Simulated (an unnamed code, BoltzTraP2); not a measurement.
# Strain and the band edges of LuP (invented, zincblende type)

Wanted: volume and shear deformation potentials of LuP (invented, zincblende type), with elastic constants from the same runs. The cell was relaxed beforehand at this level; its volume lies 32.2 % under that of the starting entry.

Calculated with the unnamed code; DFT LDA, scalar-relativistic, plane waves, PAW.

## (1) The structure

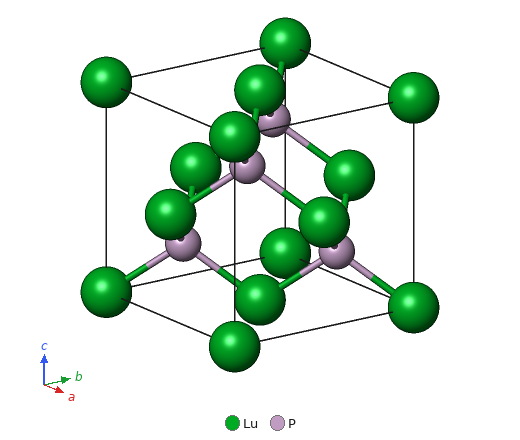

The cell as given, from a free direction (lutetium green, phosphorus pink). This picture shows the conventional cell, with its axes. Bonds to atoms that aren't drawn are left out. Some periodic images of atoms are drawn too.

## (2) Tight relaxation

The runs that follow take small differences, which need a base closer to rest than an ordinary relaxation gives.

The input, input.yaml:

```yaml
crystal:
  lattice:
    - [0.0, 3.0133163475, 3.0133163475]
    - [3.0133163475, 0.0, 3.0133163475]
    - [3.0133163475, 3.0133163475, 0.0]
  atoms:
    - { symbol: Lu, position: [0.0, 0.0, 0.0] }
    - { symbol: P, position: [0.75, 0.75, 0.75] }
kpoints:
  mp_grid: { grid: [8, 8, 8] }
hamiltonian:
  xc: lda
scf:
  occupations: { method: fixed }
output:
  forces: true
  stress: true
  eigenvalues: true
relax:
  adjacent_minimum: "off"
  f_tol: 0.001
  max_steps: 60
  cell: { stress_tol: 0.01 }
```

Command:

```
$ dft run input.yaml --threads 2 --pin off --max-ram 5120MiB --backend cpu --events-out ev --progress --plain --runs-dir out
```

Numbers of over 12 decimals in the logs are rounded to 6 here.

Output:

```text
Engine: dft, aarch64-unknown-linux-gnu
Pseudopotentials: kind: paw
Pseudopotential: Lu, paw, valence charge 25, recommended cutoff 420 eV (normal), Lu.paw
Pseudopotential: P, paw, valence charge 5, recommended cutoff 420 eV (normal), P.paw
Functional definition: SPW92
  exchange = slater_x
  correlation = pw_c
Crystal: 2 atoms, lattice volume = 54.722 Å³
Basis set: ecut = 420 eV, 1067 PW (Γ)
[...]
--- Relaxed structure (1 steps of the walk, 1 accepted, 1 SCFs on fresh bases) ---
  F+E_penalty+E_count = -15220.85824184 eV   max|allowed force component| = 2.598e-16 eV/Å   (the final SCF, on the basis selected at the relaxed cell)
  cell:  # Å, volume = 54.7223 Å³
    - [0.0, 3.0133163475, 3.0133163475]
    - [3.0133163475, 0.0, 3.0133163475]
    - [3.0133163475, 3.0133163475, 0.0]
  atoms:
    - { symbol: Lu, position: [0.0, 0.0, 0.0] }
    - { symbol: P, position: [0.750000, 0.750000, 0.750000] }
[key lines of the parts left out:]
SCF converged after 7 iterations
Free energy (F): -15220.858242 eV
Fermi energy:    7.571024 eV
P = ⅓ Tr σ = -0.0016 GPa (-0.016 kbar)
```

Wall time 4.7 s (2 threads of Arm Neoverse V1, shared host); peak memory 0.34 GiB; 9.1 s of CPU time.

Little changed from the start: no atom moved by 0.005 Å and no cell edge by 0.1 %.

This step gave:

```
free energy                         : -15220.8582 eV
pressure                            : -0.001596 GPa
energy per atom                     : -7610.4291 eV
volume per atom                     : 27.36 Å³
VBM k                               : 0, -0.5, -0.5
CBM k                               : 0, -0.5, -0.5
gap on the ground-state mesh        : 1.448 eV
direct gap on the ground-state mesh : 1.448 eV
```

## (3) Effective masses

Central differences along 13 directions give the curvature at each extremum. Two step lengths are used, which the caption names.

input.yaml, the sections that differ from step 2:

```yaml
scf:
  occupations: { method: gaussian, width: 0.01 }
  n_extra_bands: 8
output:
  eigenvalues: true
  eigenstates:
    kpoints:
      - [0.0, -0.5, -0.5]
      - [0.0, -0.496163326, -0.496163326]
      - [0.003836674, -0.5, -0.496163326]
      - [0.003836674, -0.496163326, -0.5]
      - [0.002712938, -0.497287062, -0.494574124]
      - [-0.002712938, -0.497287062, -0.5]
      - [0.002712938, -0.494574124, -0.497287062]
      - [-0.002712938, -0.5, -0.497287062]
      [... 98 more points cut here ...]
checkpoint:
  read: start.run
  write: ck
  compress: false
  write_wavefunctions: false
  write_every: 100000
# crystal, kpoints, hamiltonian: as in step 2
# relax: removed
```

Output:

```text
[...]
Crystal: 2 atoms, lattice volume = 54.722 Å³
Basis set: ecut = 420 eV, 1067 PW (Γ)
Bands: 23, of which v1, the nominal top of the filled ones, is band 15 counted from 1 (14 counted from 0)
Symmetry: 24 space group operations
[...]
k-points: 29 of 512 (time reversal used)
[...]
--- Band table (eV; the first three rows and the last of 29) ---
  k-point 0: bands = [... 11 lower, 3.8504, 6.7152, 6.7152, 6.7152, 10.6703, 11.2789, 11.2789, 15.2328, ... 4 higher]
  k-point 1: bands = [... 11 lower, 3.8505, 6.3666, 6.7784, 6.7784, 11.1600, 11.1600, 11.2903, 14.7450, ... 4 higher]
  k-point 2: bands = [... 11 lower, 3.8525, 5.7831, 6.9113, 6.9113, 11.0869, 11.0869, 12.2485, 13.6396, ... 4 higher]
  k-point 28: bands = [... 11 lower, 3.8597, 5.9677, 6.0178, 7.4752, 9.1804, 11.1202, 12.1678, 12.9451, ... 4 higher]
[key lines of the parts left out:]
SCF converged after 2 iterations
Free energy (F): -15220.858242 eV
Fermi energy:    8.295251 eV
```

Run time: 7.4 s. Hardware: 2 threads; peak memory 0.33 GiB.

This step gave:

```
gap                             : 1.448 eV
least direct gap at the extrema : 1.448 eV
```

Principal masses from central differences at 0.008 and 0.03 1/Å; none where several bands meet, where no mass tensor could be fitted or where the gap at the point is too small for a parabola. Band extrema:

```tsv
band	point	k1	k2	k3	valleys in the zone	degeneracy	E - E_VBM (eV)	direct gap there (eV)	m1 (m_e)	m2 (m_e)	m3 (m_e)	DOS mass of one valley (m_e)	conductivity mass (m_e)	non-parabolicity (1/eV)
conduction	X	0	-0.5	-0.5	3	1	1.448	1.448	2.44	2.44	2.49	2.46	2.46	-
valence	X	0	-0.5	-0.5	3	2	0	1.448	-	-	-	-	-	-
```

The refined gap is 1.448 eV, within a few meV of the value on the ground-state mesh. Spin–orbit coupling is left out, and with these heavy atoms it can move the edges and change the masses.

## (4) Strained cell: uniform, +0.5 %

Uniform scaling of the cell gives the volume potentials and the stiffness against it.

The cell differs from the one that the last finished run ended in (a 4.261 → 4.283 Å, b 4.261 → 4.283 Å, c 4.261 → 4.283 Å).

The input, input.yaml:

```yaml
crystal:
  lattice:
    - [0.0, 3.0283829292, 3.0283829292]
    - [3.0283829292, 0.0, 3.0283829292]
    - [3.0283829292, 3.0283829292, 0.0]
  atoms:
    - { symbol: Lu, position: [0.0, 0.0, 0.0] }
    - { symbol: P, position: [0.75, 0.75, 0.75] }
kpoints:
  mp_grid: { grid: [6, 6, 6] }
hamiltonian:
  xc: lda
scf:
  occupations: { method: gaussian, width: 0.01 }
  n_extra_bands: 7
output:
  forces: true
  stress: true
  eigenvalues: true
  eigenstates:
    kpoints:
      - [0.0, 0.5, 0.5]
      - [0.5, 0.0, 0.5]
      - [0.5, 0.5, 0.0]
      - [0.0, 0.5, 0.5]
      - [0.5, 0.0, 0.5]
      - [0.5, 0.5, 0.0]
  write_potential: true
  volumetric_format: npy
```

Output:

```text
[...]
Crystal: 2 atoms, lattice volume = 55.547 Å³
Basis set: ecut = 420 eV, 1067 PW (Γ)
Bands: 22, of which v1, the nominal top of the filled ones, is band 15 counted from 1 (14 counted from 0)
Symmetry: 24 space group operations
[...]
k-points: 16 of 216 (time reversal used)
[...]
k-point 0: bands = [... 11 lower, 3.6348, 6.5656, 6.5656, 6.5656, 10.4323, 11.0930, 11.0930, 15.0047, ... 3 higher]
  k-point 1: bands = [... 11 lower, 3.6350, 6.0170, 6.6681, 6.6681, 10.9262, 10.9262, 11.4231, 14.1644, ... 3 higher]
  k-point 2: bands = [... 11 lower, 3.6369, 5.3464, 6.8276, 6.8276, 11.0525, 11.0525, 11.7502, 13.0442, ... 3 higher]
  k-point 15: bands = [... 11 lower, 3.6437, 5.3002, 6.4966, 7.3175, 8.9867, 10.8562, 12.0035, 12.6523, ... 3 higher]
[key lines of the parts left out:]
SCF converged after 6 iterations
Free energy (F): -15220.855721 eV
Fermi energy:    8.127532 eV
P = ⅓ Tr σ = -0.9618 GPa (-9.618 kbar)
```

The job ended after 2.1 s (2 threads; peak memory 0.39 GiB; 3.7 s of CPU time).

From the run's Fermi level; bands 1 to 15 are filled. Levels at the listed points:

```tsv
k1	k2	k3	band 13 (eV)	band 14 (eV)	band 15 (eV)	band 16 (eV)	band 17 (eV)	band 18 (eV)
0	0.5	0.5	-3.288	-0.7368	-0.7368	0.7367	2.442	4.327
0.5	0	0.5	-3.288	-0.7368	-0.7368	0.7367	2.442	4.327
0.5	0.5	0	-3.288	-0.7368	-0.7368	0.7367	2.442	4.327
0	0.5	0.5	-3.288	-0.7368	-0.7368	0.7367	2.442	4.327
0.5	0	0.5	-3.288	-0.7368	-0.7368	0.7367	2.442	4.327
0.5	0.5	0	-3.288	-0.7368	-0.7368	0.7367	2.442	4.327
```

The pressure is -0.96 GPa.

The run ends at a pressure of -0.96 GPa.

## (5) Strained cell: uniform, -0.5 %

The opposite sign, so that central differences cancel the even orders.

The cell differs from the one that the last finished run ended in (a 4.283 → 4.240 Å, b 4.283 → 4.240 Å, c 4.283 → 4.240 Å).

Edit input.yaml of step 4 so:

```diff
@@ -2,5 +2,5 @@
   lattice:
-    - [0.0, 3.0283829292, 3.0283829292]
-    - [3.0283829292, 0.0, 3.0283829292]
-    - [3.0283829292, 3.0283829292, 0.0]
+    - [0.0, 2.9982497658, 2.9982497658]
+    - [2.9982497658, 0.0, 2.9982497658]
+    - [2.9982497658, 2.9982497658, 0.0]
   atoms:
```

Output:

```text
[...]
Crystal: 2 atoms, lattice volume = 53.906 Å³
Basis set: ecut = 420 eV, 1067 PW (Γ)
Bands: 22, of which v1, the nominal top of the filled ones, is band 15 counted from 1 (14 counted from 0)
Symmetry: 24 space group operations
[...]
k-points: 16 of 216 (time reversal used)
[...]
k-point 0: bands = [... 11 lower, 4.0691, 6.8676, 6.8676, 6.8676, 10.9123, 11.4677, 11.4677, 15.4640, ... 3 higher]
  k-point 1: bands = [... 11 lower, 4.0693, 6.3197, 6.9759, 6.9759, 11.2930, 11.2930, 11.9104, 14.6525, ... 3 higher]
  k-point 2: bands = [... 11 lower, 4.0697, 5.6485, 7.1429, 7.1429, 11.4275, 11.4275, 12.1805, 13.5483, ... 3 higher]
  k-point 15: bands = [... 11 lower, 4.0790, 5.5956, 6.8287, 7.6816, 9.2995, 11.2487, 12.4309, 13.0879, ... 3 higher]
[key lines of the parts left out:]
SCF converged after 6 iterations
Free energy (F): -15220.855728 eV
Fermi energy:    8.466458 eV
P = ⅓ Tr σ = 1.0142 GPa (10.142 kbar)
```

Elapsed: 2.1 s, on 2 threads; peak memory 0.39 GiB.

From the run's Fermi level; bands 1 to 15 are filled. Levels at the listed points:

```tsv
k1	k2	k3	band 13 (eV)	band 14 (eV)	band 15 (eV)	band 16 (eV)	band 17 (eV)	band 18 (eV)
0	0.5	0.5	-3.344	-0.7111	-0.7111	0.7111	2.508	4.416
0.5	0	0.5	-3.344	-0.7111	-0.7111	0.7111	2.508	4.416
0.5	0.5	0	-3.344	-0.7111	-0.7111	0.7111	2.508	4.416
0	0.5	0.5	-3.344	-0.7111	-0.7111	0.7111	2.508	4.416
0.5	0	0.5	-3.344	-0.7111	-0.7111	0.7111	2.508	4.416
0.5	0.5	0	-3.344	-0.7111	-0.7111	0.7111	2.508	4.416
```

The pressure is 1.01 GPa.

The run ends at a pressure of 1.01 GPa.

## (6) Strained cell: along z, +0.5 %

A stretch along z lowers the symmetry: it can split degenerate edges and shift valleys on the z axis against those on x and y.

The cell differs from the one that the last finished run ended in (a 4.240 → 4.272 Å, b 4.240 → 4.272 Å, c 4.240 → 4.261 Å).

Edit input.yaml of step 5 so:

```diff
@@ -2,5 +2,5 @@
   lattice:
-    - [0.0, 2.9982497658, 2.9982497658]
-    - [2.9982497658, 0.0, 2.9982497658]
-    - [2.9982497658, 2.9982497658, 0.0]
+    - [0.0, 3.0133163475, 3.0283829292]
+    - [3.0133163475, 0.0, 3.0283829292]
+    - [3.0133163475, 3.0133163475, 0.0]
   atoms:
```

Output:

```text
[...]
Crystal: 2 atoms, lattice volume = 54.996 Å³
Basis set: ecut = 420 eV, 1067 PW (Γ)
Bands: 22, of which v1, the nominal top of the filled ones, is band 15 counted from 1 (14 counted from 0)
Symmetry: 8 space group operations
[...]
k-points: 30 of 216 (time reversal used)
[...]
k-point 0: bands = [... 11 lower, 3.7785, 6.6599, 6.6679, 6.6679, 10.5902, 11.1961, 11.2379, 15.1323, ... 3 higher]
  k-point 1: bands = [... 11 lower, 3.7787, 6.1167, 6.7652, 6.7739, 11.0308, 11.0635, 11.5845, 14.3257, ... 3 higher]
  k-point 2: bands = [... 11 lower, 3.7800, 5.4458, 6.9229, 6.9403, 11.1698, 11.1825, 11.8923, 13.2103, ... 3 higher]
  k-point 29: bands = [... 11 lower, 3.7881, 4.9227, 7.5234, 7.5234, 8.9577, 10.7038, 12.5906, 12.5906, ... 3 higher]
[key lines of the parts left out:]
SCF converged after 6 iterations
Free energy (F): -15220.857939 eV
Fermi energy:    8.240528 eV
P = ⅓ Tr σ = -0.3300 GPa (-3.300 kbar)
```

The job ended after 3.5 s (2 threads; peak memory 0.39 GiB).

From the run's Fermi level; bands 1 to 15 are filled. Levels at the listed points:

```tsv
k1	k2	k3	band 13 (eV)	band 14 (eV)	band 15 (eV)	band 16 (eV)	band 17 (eV)	band 18 (eV)
0	0.5	0.5	-3.303	-0.7403	-0.7324	0.732	2.462	4.354
0.5	0	0.5	-3.303	-0.7403	-0.7324	0.732	2.462	4.354
0.5	0.5	0	-3.318	-0.7172	-0.7172	0.7171	2.463	4.35
0	0.5	0.5	-3.303	-0.7403	-0.7324	0.732	2.462	4.354
0.5	0	0.5	-3.303	-0.7403	-0.7324	0.732	2.462	4.354
0.5	0.5	0	-3.318	-0.7172	-0.7172	0.7171	2.463	4.35
```

At this level the gap is 1.43 eV on the k-mesh of the self-consistent run, which can miss the band edges.

## (7) Strained cell: along z, -0.5 %

The same strain reversed: the difference of the two runs gives the linear term.

The cell differs from the one that the last finished run ended in (a 4.272 → 4.251 Å, b 4.272 → 4.251 Å, γ 59.8 → 60.2°).

Edit input.yaml of step 6 so:

```diff
@@ -2,4 +2,4 @@
   lattice:
-    - [0.0, 3.0133163475, 3.0283829292]
-    - [3.0133163475, 0.0, 3.0283829292]
+    - [0.0, 3.0133163475, 2.9982497658]
+    - [3.0133163475, 0.0, 2.9982497658]
     - [3.0133163475, 3.0133163475, 0.0]
```

Output:

```text
[...]
Crystal: 2 atoms, lattice volume = 54.449 Å³
Basis set: ecut = 420 eV, 1067 PW (Γ)
Bands: 22, of which v1, the nominal top of the filled ones, is band 15 counted from 1 (14 counted from 0)
Symmetry: 8 space group operations
[...]
k-points: 30 of 216 (time reversal used)
[...]
k-point 0: bands = [... 11 lower, 3.9234, 6.7633, 6.7633, 6.7711, 10.7502, 11.3202, 11.3636, 15.2974, ... 3 higher]
  k-point 1: bands = [... 11 lower, 3.9236, 6.2177, 6.8678, 6.8765, 11.1533, 11.1855, 11.7469, 14.4885, ... 3 higher]
  k-point 2: bands = [... 11 lower, 3.9243, 5.5464, 7.0279, 7.0454, 11.2950, 11.3074, 12.0357, 13.3784, ... 3 higher]
  k-point 29: bands = [... 11 lower, 3.9328, 5.0362, 7.6193, 7.6193, 9.0822, 10.8371, 12.7437, 12.7437, ... 3 higher]
[key lines of the parts left out:]
SCF converged after 6 iterations
Free energy (F): -15220.857955 eV
Fermi energy:    8.354680 eV
P = ⅓ Tr σ = 0.3284 GPa (3.284 kbar)
```

It took 3.4 s on 2 threads; peak memory 0.39 GiB; 6.4 s of CPU time.

From the run's Fermi level; bands 1 to 15 are filled. Levels at the listed points:

```tsv
k1	k2	k3	band 13 (eV)	band 14 (eV)	band 15 (eV)	band 16 (eV)	band 17 (eV)	band 18 (eV)
0	0.5	0.5	-3.333	-0.7201	-0.7123	0.7123	2.483	4.378
0.5	0	0.5	-3.333	-0.7201	-0.7123	0.7123	2.483	4.378
0.5	0.5	0	-3.318	-0.7354	-0.7354	0.7275	2.482	4.389
0	0.5	0.5	-3.333	-0.7201	-0.7123	0.7123	2.483	4.378
0.5	0	0.5	-3.333	-0.7201	-0.7123	0.7123	2.483	4.378
0.5	0.5	0	-3.318	-0.7354	-0.7354	0.7275	2.482	4.389
```

The run ends at a pressure of 0.33 GPa.

(Continued in part 2 of 2.)

[Launcher and loader lines and one remark on files are left out of these logs.]

[Logs are printed without paths, hosts, clocks, repeated set-up lines and the standing remarks that a program may print on its own settings, such as how far it seeks lower states.]

[Hosts, paths, dates, database ids (printed as entryN), source tags and the programs' standing remarks are cut or masked in the printed files.]
